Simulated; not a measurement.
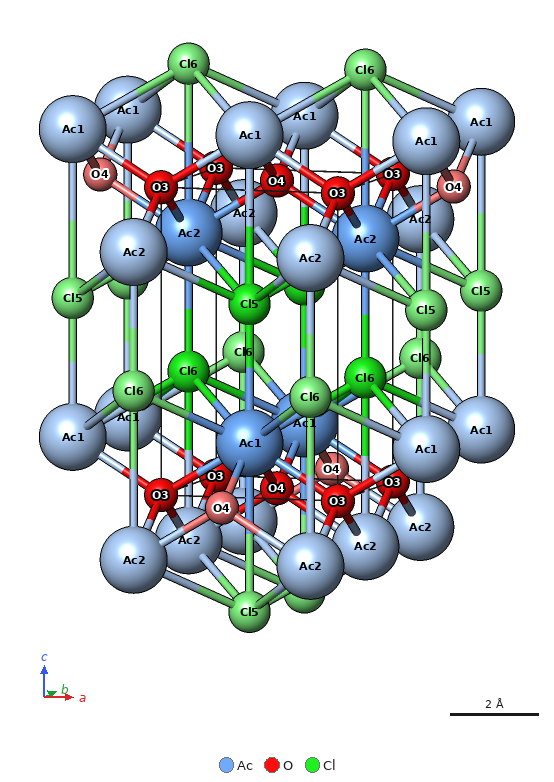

The input geometry (ball-and-stick view of the cell of the calculation, seen slightly off an axis; neighbours outside the cell are drawn fainter; atoms are numbered from 1 in the order of the input).

# AcClO: GW calculation

AcClO (P4/nmm, 6 atoms in the cell), computed with G0W0 on DFT HSE06, scalar-relativistic, plane waves, PAW, no spin polarisation (unnamed code).

It belongs to a series of runs on one base structure; here: G0W0 on HSE06, bands and screening to 140 eV. Figures and captions count atoms from 1; the log counts them from 0 in places.

### Input file
```yaml
crystal:
  lattice:
    - [4.2442141994, 0.0, 0.0]
    - [0.0, 4.2442141994, 0.0]
    - [0.0, 0.0, 7.0993330163]
  atoms:
    - { symbol: Ac, position: [0.5, 0.0, 0.1789298508] }
    - { symbol: Ac, position: [0.0, 0.5, 0.8210701492] }
    - { symbol: O, position: [0.0, 0.0, 0.0] }
    - { symbol: O, position: [0.5, 0.5, 0.0] }
    - { symbol: Cl, position: [0.5, 0.0, 0.6302849936] }
    - { symbol: Cl, position: [0.0, 0.5, 0.3697150064] }
basis:
  ecutwfc: 600
  ecutrho_ratio: 5
kpoints:
  mp_grid: { grid: [4, 4, 2] }
hamiltonian:
  xc: hse06
scf:
  occupations: { method: fixed }
output: {}
gw:
  n_empty_bands: 481
  ecut_chi: 140.0
  qp_bands: [v2, c2]
  qp_kpoints: band_edges
  screening: { model: godby_needs }
```

Command:
```bash
dft run input.yaml --threads 8 --pin off --max-ram 12288MiB --backend cpu --events-out ev --progress --plain --runs-dir out
```

### The program's output
```
Engine: dft, aarch64-unknown-linux-gnu
Pseudopotentials: kind: paw
Pseudopotential: Ac, paw, valence charge 21, recommended cutoff 590 eV (normal), Ac.paw
Pseudopotential: O, paw, valence charge 6, recommended cutoff 420 eV (normal), O.paw
Pseudopotential: Cl, paw, valence charge 7, recommended cutoff 420 eV (normal), Cl.paw
Functional definition: HSE06
  parameter a = 0.25
  parameter omega = 0.11/bohr
  exchange = pbe_x - a*pbe_x_sr(omega) + a*exact_x_sr(omega)
  correlation = pbe_c
davidson cushion auto → on  (no smearing: the cushion is to keep the highest requested band from converging to the state above it; pin scf.eigensolver.cushion to override)
Crystal: 6 atoms, lattice volume = 127.883 Å³
Basis set: ecut = 600 eV, 4273 PW (Γ)
Bands: 41, of which v1, the nominal top of the filled ones, is band 34 counted from 1 (33 counted from 0)
Symmetry: 16 space group operations
Space group: P4/nmm (ITA 129), of the structure as read, at distance tolerance 5.0e-5 Å
k-points: 12 of 32
Non-local potential: Ac, projectors of the file, l = 0: 3, l = 1: 3, l = 2: 3, l = 3: 3
Non-local potential: O, projectors of the file, l = 0: 2, l = 1: 2, l = 2: 1
Non-local potential: Cl, projectors of the file, l = 0: 2, l = 1: 2, l = 2: 2
PAW form: soft (Blöchl's): semilocal exchange-correlation on the pseudo side does not see the compensation charge
PAW frozen core: Ac, regenerated for the run's functional, and the local potential with it (the file was generated under x = pbe(κ = 0.804, μ = 0.2195149727645171), c = pbe(β = 0.06672455060314922))
PAW frozen core: O, regenerated for the run's functional, and the local potential with it (the file was generated under x = pbe(κ = 0.804, μ = 0.2195149727645171), c = pbe(β = 0.06672455060314922))
PAW frozen core: Cl, regenerated for the run's functional, and the local potential with it (the file was generated under x = pbe(κ = 0.804, μ = 0.2195149727645171), c = pbe(β = 0.06672455060314922))
PAW one-centre angular grid: Ac, 590 points (default); XC on 64 Gauss nodes
PAW one-centre angular grid: O, 110 points (default); XC on 96 Gauss nodes
PAW one-centre angular grid: Cl, 110 points (default); XC on 64 Gauss nodes
Initial density: superposition of atomic densities (chi_scale 0.1, normalization cell, long waves kept (reshape's long-wave potential 0.04 eV rms))
Initial wavefunctions: pseudopotential atomic-orbital guess
Functional: x = pbe(κ = 0.804, μ = 0.2195149727645171), c = pbe(β = 0.06672455060314922), warm-up for x = pbe(κ = 0.804, μ = 0.2195149727645171) + 0.25 (exact − pbe) at short range (hse, ω = 0.20786987370883472 Å⁻¹), c = pbe(β = 0.06672455060314922); HSE06 as pw.x's `hse` composes it (authors' and Libxc's form: `xc: wpbeh`)
SCF iter   1: F=—  HF=-35380.882419 eV  |F-HF|=—  |Δ(HF+E_count)|=         —  Δρ=6.15e-2  dr2=1.35e1  ethr=1.00e-1  ⟨swp⟩=7.2  Hψ=1566  notcnv=0
preconditioner: auto → none  [insulator: Δε(μ)=2.511 eV  Ē_g=12.632 eV  n_scr=36 (ndim 8)  ℏωp=21.8 eV  f_vac=0.000]
SCF iter   2: F=—  HF=-35378.071279 eV  |F-HF|=—  |Δ(HF+E_count)|=    2.81e0  Δρ=4.52e-2  dr2=4.54e0  ethr=1.99e-2  ⟨swp⟩=6.6  Hψ=1569  notcnv=0  defer=14
SCF iter   3: F=—  HF=-35377.033285 eV  |F-HF|=—  |Δ(HF+E_count)|=    1.04e0  Δρ=1.72e-2  dr2=4.97e-1  ethr=6.67e-3  ⟨swp⟩=5.8  Hψ=1399  notcnv=0  defer=2
SCF iter   4: F=—  HF=-35376.971896 eV  |F-HF|=—  |Δ(HF+E_count)|=   6.14e-2  Δρ=1.04e-2  dr2=8.02e-2  ethr=7.31e-4  ⟨swp⟩=6.1  Hψ=1394  notcnv=0  defer=7
SCF iter   5: F=—  HF=-35376.974534 eV  |F-HF|=—  |Δ(HF+E_count)|=   2.64e-3  Δρ=3.24e-3  dr2=8.52e-3  ethr=1.18e-4  ⟨swp⟩=6.3  Hψ=1377  notcnv=0  defer=5
iter 6 solved again at ethr=1.00e-6 eV; its pass at ethr=1.25e-5 eV (dr2=6.82e-4 eV) is discarded
SCF iter   6: F=-35376.978880 eV  HF=-35376.978346 eV  |F-HF|=5.34e-4  |Δ(HF+E_count)|=   3.81e-3  Δρ=9.98e-4  dr2=6.66e-4  ethr=1.00e-6  ⟨swp⟩=6.1  Hψ=2772  notcnv=0  defer=11
SCF 1 stopped early in 6 iterations: F = -35376.978880 eV  dr2 = 6.66e-4
  greatest PAW one-centre occupation: 0.994 electrons in one spin orbital (limit 2), on the Ac atom at site 1 (counted from 0), in its partial waves of l = 2
Initial density: handed on by an earlier stage of this run
Initial wavefunctions: those handed on with the density
Functional: x = pbe(κ = 0.804, μ = 0.2195149727645171) + 0.25 (exact − pbe) at short range (hse, ω = 0.20786987370883472 Å⁻¹), c = pbe(β = 0.06672455060314922); HSE06 as pw.x's `hse` composes it (authors' and Libxc's form: `xc: wpbeh`)
Exchange kernel: α = 0.2500, screened, ω = 0.2079 Å⁻¹, Wigner–Seitz truncation, v(0) = 1032.6524 eV·Å³, q-mesh 4×4×2, nearest image of the exchange supercell L = 14.20 Å, pair-density grid 30×30×48, without the augmentation charges, whose exchange is taken in its separable form by FFT convolution over the k-point mesh (sized by the pseudopotential files, 36×36×60 at the most), smooth part of the exact exchange by density-matrix convolution
Frozen-core exchange: fock
SCF iter   1: F=—  HF=-35381.805269 eV  |F-HF|=—  |Δ(HF+E_count)|=         —  Δρ=6.34e-3  dr2=7.73e-2  ethr=9.79e-6  ⟨swp⟩=9.0  Hψ=2531  notcnv=0
preconditioner: auto → none  [insulator: Δε(μ)=5.886 eV  Ē_g=15.278 eV  n_scr=36 (ndim 8)  ℏωp=21.8 eV  f_vac=0.020]
SCF iter   2: F=—  HF=-35381.784397 eV  |F-HF|=—  |Δ(HF+E_count)|=   2.09e-2  Δρ=2.53e-3  dr2=6.18e-3  ethr=9.79e-6  ⟨swp⟩=5.0  Hψ=1665  notcnv=0
SCF iter   3: F=—  HF=-35381.802163 eV  |F-HF|=—  |Δ(HF+E_count)|=   1.78e-2  Δρ=8.61e-4  dr2=1.22e-3  ethr=6.79e-6  ⟨swp⟩=5.7  Hψ=1681  notcnv=0
SCF iter   4: F=—  HF=-35381.801751 eV  |F-HF|=—  |Δ(HF+E_count)|=   4.11e-4  Δρ=1.27e-4  dr2=3.02e-5  ethr=1.72e-6  ⟨swp⟩=4.1  Hψ=1375  notcnv=0
SCF iter   5: F=-35381.802060 eV  HF=-35381.802063 eV  |F-HF|=3.26e-6  |Δ(HF+E_count)|=   3.12e-4  Δρ=8.80e-5  dr2=6.55e-6  ethr=1.81e-8  ⟨swp⟩=8.9  Hψ=2178  notcnv=0  defer=8
SCF 2 stopped early in 5 iterations: F = -35381.802060 eV  dr2 = 6.55e-6
hybrid outer 1: dexx = +2.267e-2 eV, tail = 4.02e-5 eV
Exchange kernel: α = 0.2500, screened, ω = 0.2079 Å⁻¹, Wigner–Seitz truncation, v(0) = 1032.6524 eV·Å³, q-mesh 4×4×2, nearest image of the exchange supercell L = 14.20 Å, pair-density grid 30×30×48, without the augmentation charges, whose exchange is taken in its separable form by FFT convolution over the k-point mesh (sized by the pseudopotential files, 36×36×60 at the most), smooth part of the exact exchange by density-matrix convolution
Frozen-core exchange: fock
SCF iter   1: F=—  HF=-35381.802052 eV  |F-HF|=—  |Δ(HF+E_count)|=         —  Δρ=3.18e-5  dr2=1.86e-6  ethr=2.96e-7  ⟨swp⟩=6.8  Hψ=1441  notcnv=0
preconditioner: auto → none  [insulator: Δε(μ)=5.723 eV  Ē_g=15.211 eV  n_scr=36 (ndim 8)  ℏωp=21.8 eV  f_vac=0.026]
iter 2 solved again at ethr=1.32e-10 eV; its pass at ethr=2.16e-9 eV (dr2=8.99e-8 eV) is discarded
SCF iter   2: F=—  HF=-35381.802051 eV  |F-HF|=—  |Δ(HF+E_count)|=   1.78e-7  Δρ=1.11e-5  dr2=1.28e-7  ethr=1.32e-10  ⟨swp⟩=4.4  Hψ=2751  notcnv=0  defer=5
SCF iter   3: F=-35381.802051 eV  HF=-35381.802051 eV  |F-HF|=8.35e-9  |Δ(HF+E_count)|=   1.16e-9  Δρ=2.71e-6  dr2=4.91e-8  ethr=1.31e-10  ⟨swp⟩=4.4  Hψ=1443  notcnv=0
SCF 3 converged in 3 iterations: F = -35381.802051 eV  dr2 = 4.91e-8
```

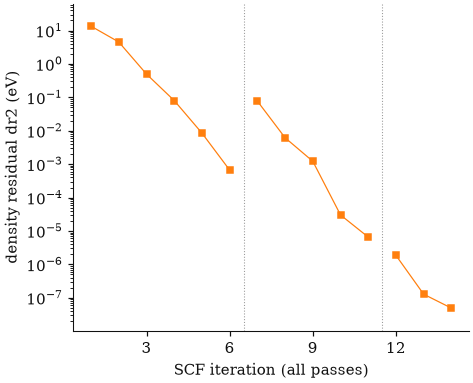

Convergence of the self-consistent field: density residual dr2 against the SCF iteration. The run starts with a semilocal functional; after that each stretch between dotted lines is one SCF of the hybrid functional between two exact rebuilds of the exchange operator by the outer loop. Early passes are stopped at a loose threshold. The passes take 6, 5 and 3 iterations.

```
hybrid outer 2: dexx = +3.233e-7 eV, tail = 1.02e-7 eV, Δε = 2.13e-3 eV (about 1.54e-4 eV left of the loop's levels)
NSCF: frozen V_eff on 12 k-points
Exchange-term sweep: 0 of 12 (spin, k) points
Exchange-term sweep: 1 of 12 (spin, k) points
Exchange-term sweep: 2 of 12 (spin, k) points
Exchange-term sweep: 3 of 12 (spin, k) points
Exchange-term sweep: 4 of 12 (spin, k) points
Exchange-term sweep: 5 of 12 (spin, k) points
Exchange-term sweep: 6 of 12 (spin, k) points
Exchange-term sweep: 7 of 12 (spin, k) points
Exchange-term sweep: 8 of 12 (spin, k) points
Exchange-term sweep: 9 of 12 (spin, k) points
Exchange-term sweep: 10 of 12 (spin, k) points
Exchange-term sweep: 11 of 12 (spin, k) points
Exchange-term sweep: 12 of 12 (spin, k) points
G₀W₀ screening: q 1/12
G₀W₀ screening: q 2/12 (q-point 3)
G₀W₀ screening: q 3/12 (q-point 4)
G₀W₀ screening: q 4/12 (q-point 7)
G₀W₀ screening: q 5/12 (q-point 8)
G₀W₀ screening: q 6/12 (q-point 9)
G₀W₀ screening: q 7/12 (q-point 10)
G₀W₀ screening: q 8/12 (q-point 5)
G₀W₀ screening: q 9/12 (q-point 6)
G₀W₀ screening: q 10/12 (q-point 2)
G₀W₀ screening: q 11/12
G₀W₀ screening: q 12/12
G₀W₀ self-energy: k 1/12
G₀W₀ self-energy: k 2/12
G₀W₀ self-energy: k 3/12
G₀W₀ self-energy: k 4/12
G₀W₀ self-energy: k 5/12
G₀W₀ self-energy: k 6/12
G₀W₀ self-energy: k 7/12
G₀W₀ self-energy: k 8/12
G₀W₀ self-energy: k 9/12
G₀W₀ self-energy: k 10/12
G₀W₀ self-energy: k 11/12
G₀W₀ self-energy: k 12/12
hybrid SCF converged: 2 outer / 8 inner (+6 warm-up), last move |dexx| = 3.23e-7 eV, tail = 1.02e-7 eV
Stability not checked: this state was not tested for a lower state beside it, because the functional holds exact exchange (a hybrid, or Hartree-Fock), whose exchange loop this test does not read (fock_operator; see scf.lower_state_search)
Free energy (F): -35381.802052 eV
Frozen-core exchange: fock
Harris-Foulkes:  -35381.802052 eV  (|F-HF|=8.35e-9)
Internal energy: -35381.802052 eV  (E = F + TS)
E sigma→0 (E₀):  -35381.802052 eV
Fermi energy:    8.193887 eV
--- Per-component energies (eV) ---
  E_band       = -1355.137243
  E_kinetic    = 1474.429253
  E_local      = -8437.292357  (includes V_loc(G=0)·N_el)
  E_nonlocal   = 1406.459373
  E_hartree    = 3081.174404
  E_xc         = -1263.517223
  E_vxc        = -704.972377  (∫ρ·V_xc dr)
  E_exx        = -190.471452  (= α·E_x^exact, valence–valence)
  E_paw        = -25091.068346  (= ΣΔE_a)
  E_vpaw       = -875.173187  (= ΣTr[D̂ρ^β])
  E_aug_tail   = 0.001671  (compensation charges beyond the density's cutoff)
  E_ewald      = -6360.200757
  E_core_change = -1.316618  (= ΣΔE_core)
  E_smearing   = -0.000000  (= −TS)
  E_closure    = -0.000000  (closes the sum)
  Σ components = -35381.802052   (vs F -35381.802052, Δ=0.00e0)
--- Band table (eV; the first three rows and the last of 12) ---
  k-point 0: bands = ["-65.1990", "-65.1988", "-65.1908", "-65.1908", "-65.1906", "-65.1906", "-65.1882", "-65.1882", "-65.1825", "-65.1823", "-25.3988", "-25.2618", "-9.5908", "-8.6544", "-7.0359", "-6.3681", "-4.4460", "-4.4460", "-3.8661", "-3.8138", "-3.8138", "-2.7367", "5.3306", "5.6612", "5.7927", "5.7927", "6.2751", "6.6915", "6.6915", "6.9800", "6.9800", "7.6651", "8.1549", "8.1549", "13.9157", "14.6051", "15.4431"]
  k-point 1: bands = ["-65.1990", "-65.1988", "-65.1909", "-65.1909", "-65.1906", "-65.1906", "-65.1882", "-65.1882", "-65.1825", "-65.1823", "-25.3971", "-25.2637", "-9.5878", "-8.6543", "-7.1149", "-6.3379", "-4.4300", "-4.4300", "-3.8338", "-3.8338", "-3.5135", "-3.0058", "4.7426", "5.7899", "5.7899", "6.2647", "6.4049", "6.6380", "6.6380", "7.1491", "7.1491", "7.1573", "8.0519", "8.0519", "14.8308", "14.9069", "15.6782"]
  k-point 2: bands = ["-65.1990", "-65.1988", "-65.1908", "-65.1908", "-65.1906", "-65.1906", "-65.1882", "-65.1882", "-65.1824", "-65.1823", "-25.3646", "-25.2674", "-9.6370", "-9.0607", "-6.9973", "-6.5039", "-4.3189", "-4.0693", "-3.8655", "-3.7206", "-3.7163", "-2.9381", "5.0881", "5.7284", "5.9874", "6.3104", "6.3906", "6.4290", "6.8209", "6.8646", "6.9646", "7.4791", "7.7970", "7.8462", "14.9733", "15.5814", "15.6420"]
  k-point 11: bands = ["-65.1989", "-65.1989", "-65.1910", "-65.1910", "-65.1905", "-65.1905", "-65.1883", "-65.1883", "-65.1822", "-65.1822", "-25.2730", "-25.2730", "-9.8324", "-9.8324", "-6.6107", "-6.6107", "-4.3317", "-4.3317", "-4.2199", "-4.2199", "-2.6324", "-2.6324", "5.1243", "5.1243", "5.2395", "5.2395", "6.8601", "6.8601", "7.4925", "7.4925", "7.6280", "7.6280", "7.9843", "7.9843", "16.3598", "16.3598", "16.4623"]
  guard bands above this table: 4 of the run's 41 bands. The solve was not asked for them (output.publish_guard_bands: true or output.eigenvalues: true publishes all)
--- G₀W₀: ω_p = 27.0773 eV, 32 q-points, 481 empty bands' worth ---
  eigenvalues of the whole cell's RPA ε∞ on this k-mesh (on a slab, of 1 + 4πα/V) = 3.1993, 3.2993, 3.2993; static W/v taken at q = 0 is 0.306772
  GN-PPA: 2844622/7420413 pairs with Re ω̃² < 0 across q-mesh
  bands read: the sum over 515 bands ends inside a degenerate multiplet in 6 slots, whose members it reads at an even weight; the widest, k=4: bands 515 to 516 (counted from 1) at 1/2 each
  gw.qp_kpoints: band_edges: 12 of 12 stored k-points solved, in 1 pass; an edge of the gap read off the rows below is read off those points alone
    ik  band        ε_KS         Σx   Σc(E_QP)       V_xc       Z   E_QP_lin       E_QP  E_QP is
     0    33      8.1549   -24.4593     3.5528   -20.7240  0.8108     7.9724     7.9726  root
     0    34      8.1549   -24.4593     3.5528   -20.7240  0.8108     7.9724     7.9726  root
     0    35     13.9157    -5.4424    -3.7397    -9.5857  0.8681    14.3199    14.3193  root
     0    36     14.6051    -6.8017    -3.8265   -11.0097  0.8665    14.9872    14.9865  root
     1    33      8.0519   -24.8335     3.7938   -20.9407  0.8073     7.9528     7.9528  root
     1    34      8.0519   -24.8335     3.7938   -20.9407  0.8073     7.9528     7.9528  root
     1    35     14.8308    -6.2498    -4.0168   -10.7672  0.8637    15.3325    15.3315  root
     1    36     14.9069    -6.2602    -3.7368   -10.5673  0.8612    15.4784    15.4772  root
     2    33      7.7970   -23.9892     3.5384   -20.2283  0.8114     7.5743     7.5745  root
     2    34      7.8462   -24.7897     3.8717   -20.8537  0.8060     7.7819     7.7819  root
     2    35     14.9733    -6.2225    -3.8804   -10.6025  0.8633    15.4739    15.4729  root
     2    36     15.5814    -6.5616    -3.9385   -10.9578  0.8624    16.0400    16.0391  root
     3    33      7.7841   -24.3697     3.7000   -20.5078  0.8091     7.6222     7.6222  root
     3    34      8.1939   -24.7901     3.6257   -21.0260  0.8101     8.0554     8.0555  root
     3    35     15.2054    -5.9980    -3.8965   -10.3787  0.8640    15.6906    15.6896  root
     3    36     15.5062    -6.7745    -3.9777   -11.2841  0.8612    16.0393    16.0381  root
     4    33      7.7174   -24.2462     3.6683   -20.4032  0.8098     7.5425     7.5427  root
     4    34      7.7174   -24.2462     3.6683   -20.4032  0.8098     7.5425     7.5427  root
     4    35     15.2760    -6.5681    -3.8261   -10.8393  0.8629    15.7219    15.7212  root
     4    36     15.2760    -6.5681    -3.8261   -10.8393  0.8629    15.7219    15.7212  root
     5    33      7.6747   -24.3873     3.7382   -20.5002  0.8086     7.5258     7.5259  root
     5    34      7.6747   -24.3873     3.7382   -20.5002  0.8086     7.5258     7.5259  root
     5    35     15.3577    -6.4598    -3.8539   -10.7508  0.8632    15.7956    15.7948  root
     5    36     15.3577    -6.4598    -3.8539   -10.7508  0.8632    15.7956    15.7948  root
     6    33      7.5502   -23.5283     3.5193   -19.7361  0.8124     7.2770     7.2775  root
     6    34      8.1893   -25.0888     3.7931   -21.2228  0.8075     8.1164     8.1164  root
     6    35     15.5951    -7.7381    -3.9388   -12.2194  0.8583    16.1383    16.1376  root
     6    36     15.7782    -7.6787    -3.9557   -12.1726  0.8586    16.3175    16.3164  root
     7    33      7.9007   -23.9105     3.3322   -20.2940  0.8149     7.6161     7.6164  root
     7    34      8.1790   -25.2337     3.8730   -21.3173  0.8063     8.1356     8.1356  root
     7    35     15.7509    -6.7937    -4.0356   -11.3226  0.8619    16.2451    16.2441  root
     7    36     15.9240    -6.7735    -4.0103   -11.2427  0.8621    16.3837    16.3828  root
     8    33      7.8560   -24.7455     3.8475   -20.8081  0.8071     7.7660     7.7661  root
     8    34      7.8560   -24.7455     3.8475   -20.8081  0.8071     7.7660     7.7661  root
     8    35     15.5672    -7.4331    -3.9613   -11.8857  0.8597    16.0594    16.0585  root
     8    36     15.5672    -7.4331    -3.9613   -11.8857  0.8597    16.0594    16.0585  root
     9    33      7.8764   -24.6287     3.7499   -20.7550  0.8089     7.7524     7.7525  root
     9    34      7.8764   -24.6287     3.7499   -20.7550  0.8089     7.7524     7.7525  root
     9    35     15.9109    -7.1704    -4.0486   -11.7428  0.8594    16.4359    16.4347  root
     9    36     15.9109    -7.1704    -4.0486   -11.7428  0.8594    16.4359    16.4347  root
    10    33      7.9956   -24.9217     3.8172   -21.0187  0.8081     7.9098     7.9099  root
    10    34      7.9956   -24.9217     3.8172   -21.0187  0.8081     7.9098     7.9099  root
    10    35     15.7540    -8.3832    -3.9373   -12.9002  0.8551    16.3350    16.3337  root
    10    36     15.7540    -8.3832    -3.9373   -12.9002  0.8551    16.3350    16.3337  root
    11    33      7.9843   -24.9140     3.7940   -21.0266  0.8090     7.8909     7.8910  root
    11    34      7.9843   -24.9140     3.7940   -21.0266  0.8090     7.8909     7.8910  root
    11    35     16.3598    -7.8837    -4.2850   -12.7972  0.8571    16.9902    16.9883  root
    11    36     16.3598    -7.8837    -4.2850   -12.7972  0.8571    16.9902    16.9883  root
```

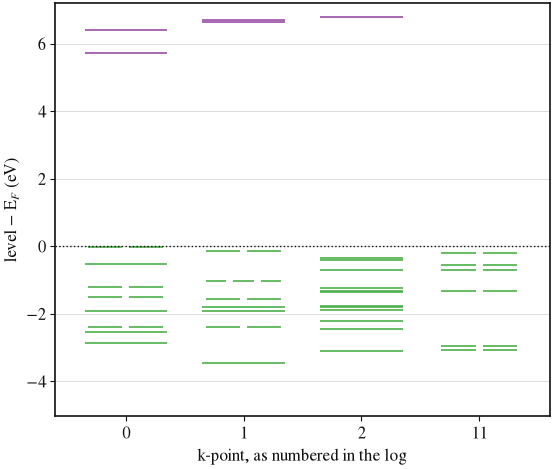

Kohn–Sham levels near the Fermi level (dotted) at the few k-points that the log prints; levels within 0.02 eV of each other stand side by side. Among these points the highest filled and lowest empty levels are 5.76 eV apart; the gap on the full mesh, 5.72 eV, has an edge at a point that isn't printed.

### Summary

| quantity | value |
| --- | --- |
| outcome | converged |
| space group (tolerance 0.01 Å) | P4/nmm (129) |
| electrons treated | 68 |
| free energy | −35381.8021 eV |
| quasiparticle gap | 6.18 eV |
| Fermi energy | 8.194 eV |
| gap on the k-point mesh | 5.72 eV |
| hardware | 8 threads of Arm Neoverse V1, 24 GiB of memory available, shared host |
| wall time | 9 min (CPU time 65 min) |
| peak memory | 10 GiB |

### Remarks

Spin–orbit coupling is left out, which matters for Ac.
